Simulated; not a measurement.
# SnSe3: a trial structure relaxed, part 2 of 2

Aim: relax a trial structure of SnSe3 and see where it ends.

DFT PBE, scalar-relativistic, plane waves, PAW. The steps go on from the part before.

**4. Final relaxation**

The end of the coarse run is made exact in the group found at a tolerance of 0.06 Å and reduced to its primitive cell.

input.yaml

```yaml
crystal:
  lattice:
    - [4.5358829795, 0.0, 0.0]
    - [0.0, 4.5358829795, 0.0]
    - [0.0, 0.0, 4.5358829795]
  atoms:
    - { symbol: Sn, position: [0.0, 0.0, 0.0] }
    - { symbol: Se, position: [0.0, 0.5, 0.5] }
    - { symbol: Se, position: [0.5, 0.0, 0.5] }
    - { symbol: Se, position: [0.5, 0.5, 0.0] }
basis:
  ecutwfc: 420
kpoints:
  mp_grid: { grid: [10, 10, 10] }
hamiltonian:
  xc: pbe
scf:
  occupations: { method: gaussian, width: 0.1 }
output:
  forces: true
  stress: true
  eigenvalues: true
  write_density: true
  write_potential: true
  elf: true
  volumetric_format: npy
relax:
  adjacent_minimum: "off"
  f_tol: 0.01
  max_steps: 80
  cell: { stress_tol: 0.05 }
```

Run with:

```sh
dft run input.yaml --threads 1 --pin off --max-ram 2560MiB --backend cpu --events-out ev --progress --plain --runs-dir out
```

The program printed, cut to the lines that bear on the results:

```text
Warning: RAYON_NUM_THREADS=1 ignored (pool sized by the plan → 1); use --threads N
[...]
Pseudopotentials: kind: paw
Pseudopotential: Sn, paw, valence charge 14, recommended cutoff 420 eV (normal), Sn.paw
Pseudopotential: Se, paw, valence charge 16, recommended cutoff 420 eV (normal), Se.paw
Functional definition: PBE
[...]
Crystal: 4 atoms, lattice volume = 93.322 Å³
Basis set: ecut = 420 eV, 1839 PW (Γ), exchange–correlation on 64×64×64 points (8 copies of the dense FFT grid, shifted against one another)
Bands: 38, of which v1, the nominal top of the filled ones, is band 31 counted from 1 (30 counted from 0)
Symmetry: 48 space group operations
Space group: Pm-3m (ITA 221), of the structure as read, at distance tolerance 4.5e-5 Å
k-points: 56 of 1000
[...]
SCF iter   1: F=—  HF=-22430.100896 eV  |F-HF|=—  |Δ(HF+E_count)|=         —  Δρ=2.74e-3  dr2=6.72e-3  ethr=1.77e-3  ⟨swp⟩=6.9  Hψ=8462  notcnv=0  defer=3
[...]
  atom   4  Se     0.00000000     0.00000000     0.00000000
[...]
--- Stress (GPa, compression-positive) ---
       -0.000802      -0.000000      -0.000000
        0.000000      -0.000802      -0.000000
       -0.000000      -0.000000      -0.000802
  P = ⅓ Tr σ = -0.0008 GPa (-0.008 kbar)
--- Band table (eV; the first three rows and the last of 56) ---
[...]
--- Relaxed structure (3 steps of the walk, 3 accepted, 1 SCFs on fresh bases) ---
  F+E_penalty+E_count = -22430.09910636 eV   max|allowed force component| = 7.560e-31 eV/Å   (the final SCF, on the basis selected at the relaxed cell)
  cell:  # Å, volume = 92.6330 Å³
    - [4.524686662165862, 8.666684749742561e-34, -9.62964972193618e-35]
    - [8.9876730738071e-34, 4.524686662165862, 0.0]
    - [-1.6049416203226964e-34, 0.0, 4.524686662165862]
  atoms:
    - { symbol: Sn, position: [-8.845805919054885e-37, 1.6931425392062322e-37, 1.1057257398764082e-37] }
    - { symbol: Se, position: [-8.845805919023674e-37, 0.5, 0.5] }
    - { symbol: Se, position: [0.5, 5.874167993057922e-38, 0.5] }
    - { symbol: Se, position: [0.5, 0.5, 1.1057257398824395e-37] }
```

Wall time 44 s (1 thread of Arm Neoverse V1, shared host); peak memory 0.45 GiB.

Step by step:

```csv
step,E - E(step 1) (eV/cell),largest force component (eV/Å),pressure (GPa),volume (Å³)
1,0.0000,0.0000,-0.39,93.32
2,-0.0009,0.0000,0.12,92.43
3,-0.0009,0.0000,0.00,92.63
4,-0.0008,0.0000,0.00,92.63
```

Step 1 is the start. Step 4 repeats the geometry before it on a plane-wave basis chosen anew for that cell, so its energy need not be comparable with the rows above.

|  | before | after | change |
| --- | --- | --- | --- |
| a (Å) | 4.536 | 4.525 | -0.2 % |
| b (Å) | 4.536 | 4.525 | -0.2 % |
| c (Å) | 4.536 | 4.525 | -0.2 % |
| volume (Å³/atom) | 23.33 | 23.16 | -0.7 % |
| shortest distance (Å) | 3.207 | 3.199 | -0.2 % |
| space group (0.01 Å) | Pm-3m | Pm-3m | same |

The run keeps the 48 symmetry operations of the start, so it could not have lowered the symmetry.

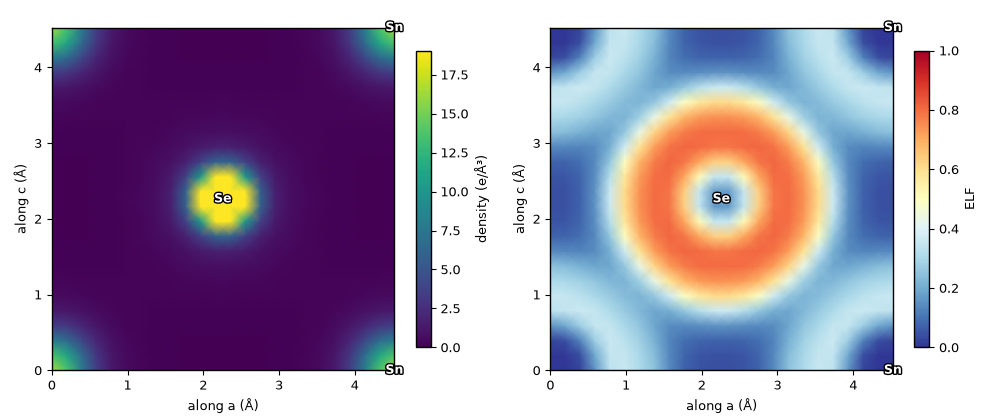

Density (left) and ELF (right) in a lattice plane of the grid's cell (edges 4.52 and 4.52 Å, at 0.000 of the third edge), which holds Sn and Se. Only atoms in the plane are labelled; the density scale stops at 19.05 e/Å³. Both are smooth fields of the valence electrons: close to the nuclei they are not physical.

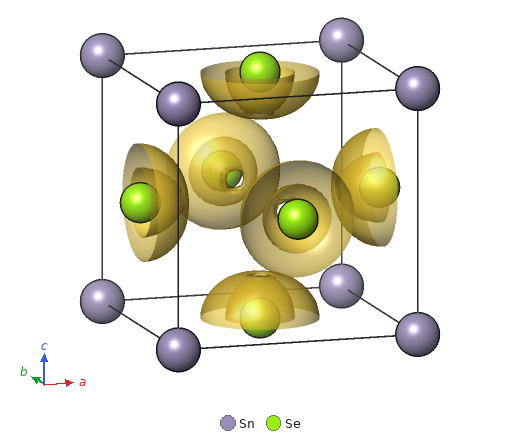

Surface of ELF = 0.75, drawn in one cell.

The highest ELF values outside the cores: 0.81 in the shell around Se, 0.8 Å from Se.

**5. A further run, with the input changed**

input.yaml

```yaml
crystal:
  lattice:
    - [4.5246866622, 0.0, 0.0]
    - [0.0, 4.5246866622, 0.0]
    - [0.0, 0.0, 4.5246866622]
  atoms:
    - { symbol: sn, position: [0.0, 0.0, 0.0] }
    - { symbol: Se, position: [0.0, 0.5, 0.5] }
    - { symbol: Se, position: [0.5, 0.0, 0.5] }
    - { symbol: Se, position: [0.5, 0.5, 0.0] }
basis:
  ecutwfc: 420
kpoints:
  mp_grid: { grid: [10, 10, 10] }
hamiltonian:
  xc: pbe
scf:
  occupations: { method: gaussian, width: 0.1 }
  max_iter: 80
output:
  forces: true
  eigenvalues: true
  stress: true
```

Run with:

```sh
dft run input.yaml --threads 1 --pin off --max-ram 2560MiB --backend cpu --events-out ev --progress --plain --runs-dir out
```

The program printed:

```text
Error: YAML parse error: error: line 7 column 17: `sn` is not an element symbol (H … Og, case-exact)
 --> <input>:7:17
  |
5 |     - [0.0, 0.0, 4.5246866622]
6 |   atoms:
7 |     - { symbol: sn, position: [0.0, 0.0, 0.0] }
  |                 ^ `sn` is not an element symbol (H … Og, case-exact)
8 |     - { symbol: Se, position: [0.0, 0.5, 0.5] }
9 |     - { symbol: Se, position: [0.5, 0.0, 0.5] }
  |
```

Wall time 0.02 s (1 thread of Arm Neoverse V1, shared host); peak memory 0.02 GiB.

**6. What went wrong**

Nothing was computed: the input was turned down at the start. The line that matters: «line 7 column 17: `sn` is not an element symbol (H … Og, case-exact)»

The element symbol can't be resolved, so no basis or potential can be found for that atom.

Remedy: mend the symbol.

**7. Outcome**

The summary covers parts 1 to 2. Changes of volume or cell count from the first structure of part 1.

| quantity | value |
| --- | --- |
| symmetry at the end (tolerance 0.05 Å) | space group Pm-3m (No. 221) |
| conventional cell | a = 4.525 Å, b = 4.525 Å, c = 4.525 Å, α = 90.00°, β = 90.00°, γ = 90.00° |
| volume | 23.16 Å³/atom |
| energy over the elements, grey Sn | +0.34 eV/atom |
| gap on the mesh | none (metal) |

**Reading.** The space group Pm-3m (No. 221) is kept, and the volume per atom shrinks by 18.1 % from the first guess. With a positive formation energy it can't be a ground state. No finished test with a distortion of lower symmetry is shown, so the end may be a saddle point.
